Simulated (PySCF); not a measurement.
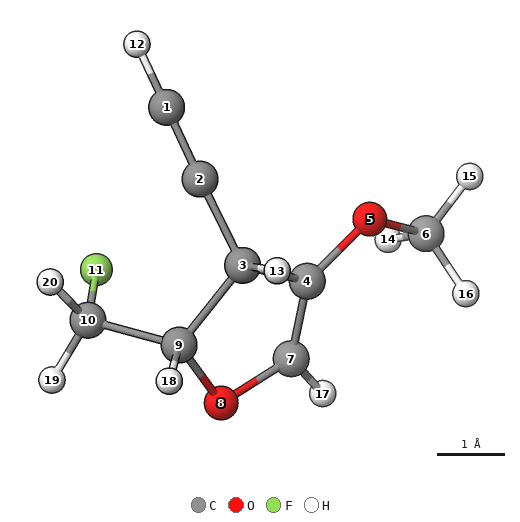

**Figure 1.** The structure (ball-and-stick view, seen at a tilt; atoms are numbered from 1 in the order of the input). Bond lengths as drawn: C–C 1.20 to 1.55 Å, C–F 1.37 Å, C–H 1.06 to 1.10 Å and C–O 1.36 to 1.43 Å.

# NMR shielding calculation of C8H9FO2

C8H9FO2, computed with GIAO revPBE/pcSseg-1 NMR shielding, non-relativistic, IEF-PCM dichloromethane (PySCF 2.14.0).

The geometry comes from this level: GFN1-xTB. Figures and captions count atoms from 1; the log counts them from 0 in places.

What the program printed
```
final grid: 79352 points
cycle   1  E = -560.0591516741  dE =  1.520e+00  |g| = 9.070e-01  |ddm| = 4.327e+00
cycle   2  E = -559.7575859281  dE =  3.016e-01  |g| = 1.589e+00  |ddm| = 2.241e+00
cycle   3  E = -560.1955528498  dE = -4.380e-01  |g| = 2.736e-01  |ddm| = 1.560e+00
cycle   4  E = -560.2092787781  dE = -1.373e-02  |g| = 1.166e-01  |ddm| = 3.027e-01
cycle   5  E = -560.2116824855  dE = -2.404e-03  |g| = 6.069e-02  |ddm| = 1.313e-01
cycle   6  E = -560.2125584782  dE = -8.760e-04  |g| = 1.088e-02  |ddm| = 5.183e-02
cycle   7  E = -560.2125772399  dE = -1.876e-05  |g| = 5.480e-03  |ddm| = 1.177e-02
cycle   8  E = -560.2125824941  dE = -5.254e-06  |g| = 8.879e-04  |ddm| = 4.359e-03
cycle   9  E = -560.2125825779  dE = -8.376e-08  |g| = 6.444e-04  |ddm| = 1.364e-03
cycle  10  E = -560.2125826720  dE = -9.407e-08  |g| = 8.711e-05  |ddm| = 6.155e-04
cycle  11  E = -560.2125826735  dE = -1.539e-09  |g| = 2.779e-05  |ddm| = 1.165e-04
cycle  12  E = -560.2125826736  dE = -1.287e-10  |g| = 1.816e-05  |ddm| = 3.983e-05
converged SCF energy = -560.2125826736

GIAO shielding tensors (ppm)
atom      isotropic    diamagn.    paramagn.     s11        s22        s33       span
  0 C      107.571     256.405    -148.834     32.868     43.352    246.495    213.627
  1 C       99.309     261.314    -162.005     -0.344      6.850    291.421    291.765
  2 C      140.555     246.430    -105.874    114.655    149.347    157.664     43.009
  3 C       36.534     255.016    -218.482    -41.911     69.940     81.574    123.485
  4 O      243.107     397.608    -154.501    167.334    256.494    305.494    138.159
  5 C      121.857     243.875    -122.017     89.467     96.069    180.035     90.568
  6 C       57.463     255.367    -197.904      5.034     67.220    100.134     95.101
  7 O      225.207     398.998    -173.791    176.767    219.159    279.696    102.929
  8 C       96.651     249.689    -153.037     67.782     87.960    134.212     66.430
  9 C       91.382     238.330    -146.947     60.887     78.406    134.854     73.967
 10 F      421.999     478.474     -56.475    385.895    423.295    456.807     70.912
 11 H       29.641      35.323      -5.682     24.367     24.732     39.822     15.455
 12 H       26.873      28.430      -1.557     23.312     25.727     31.581      8.269
 13 H       27.993      29.525      -1.532     24.829     25.710     33.440      8.611
 14 H       27.401      27.246       0.155     23.515     25.226     33.462      9.948
 15 H       27.926      27.716       0.210     24.938     25.104     33.735      8.796
 16 H       25.571      32.032      -6.461     23.018     26.149     27.547      4.529
 17 H       26.920      29.242      -2.322     23.966     25.988     30.807      6.841
 18 H       26.601      26.650      -0.050     22.089     25.929     31.784      9.695
 19 H       26.370      26.994      -0.623     23.876     24.969     30.266      6.390
```

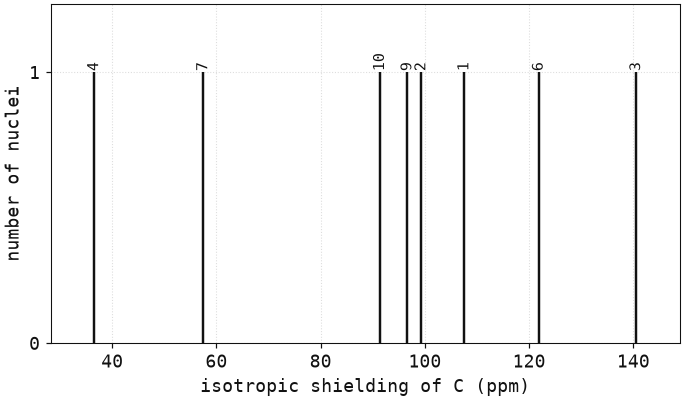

**Figure 2.** Isotropic shieldings of the carbon nuclei in this fixed geometry, labelled by atom number; shielding grows to the right, so chemical shift grows to the left. The least shielded is C4 (36.5 ppm), the most shielded C3 (140.6 ppm).

This output came from the following input.

Input
```
{"job": {"xc": "revPBE", "basis": "pcSseg-1", "solvent": "dichloromethane", "grid": 1, "kind": "nmr", "pop": false}, "charge": 0, "multiplicity": 1}
C     -0.636375     2.695486     1.092834
C     -0.563782     1.498532     1.080490
C     -0.447892     0.045518     1.083806
C      0.782055    -0.468113     0.355745
O      1.992079     0.062545     0.668787
C      3.108553    -0.386509    -0.074774
C      0.439722    -1.424993    -0.500517
O     -0.921307    -1.686384    -0.489110
C     -1.570597    -0.697554     0.306181
C     -2.403382     0.203448    -0.611317
F     -1.587093     0.939675    -1.422958
H     -0.702989     3.750527     1.100369
H     -0.425618    -0.290177     2.130572
H      2.974148    -0.189645    -1.145911
H      3.972099     0.170723     0.291639
H      3.278957    -1.460851     0.073031
H      1.015960    -2.037363    -1.174453
H     -2.261008    -1.208874     0.992585
H     -3.036958    -0.410087    -1.259912
H     -3.011721     0.904778    -0.029317
```

The first line tells a small driver script what to run in PySCF; the rest is the geometry in Å.

Command:
```bash
OMP_NUM_THREADS=1 python <driver script> task.json out
```

Summary

| quantity | value |
| --- | --- |
| outcome | converged |
| total energy | −560.212583 hartree |
| HOMO | −4.51 eV |
| LUMO | −0.16 eV |
| dipole moment | 1.39 D |
| isotropic shielding, C | 36.5 to 140.6 ppm |
| isotropic shielding, O | 225.2 to 243.1 ppm |
| isotropic shielding, F | 422.0 ppm |
| isotropic shielding, H | 25.6 to 29.6 ppm |
| hardware | 1 CPU thread, shared host |
| wall time | 26 s |
| peak memory | 1.2 GiB |

Hardware: one thread of AMD EPYC 7B13. The machine was shared with other jobs.
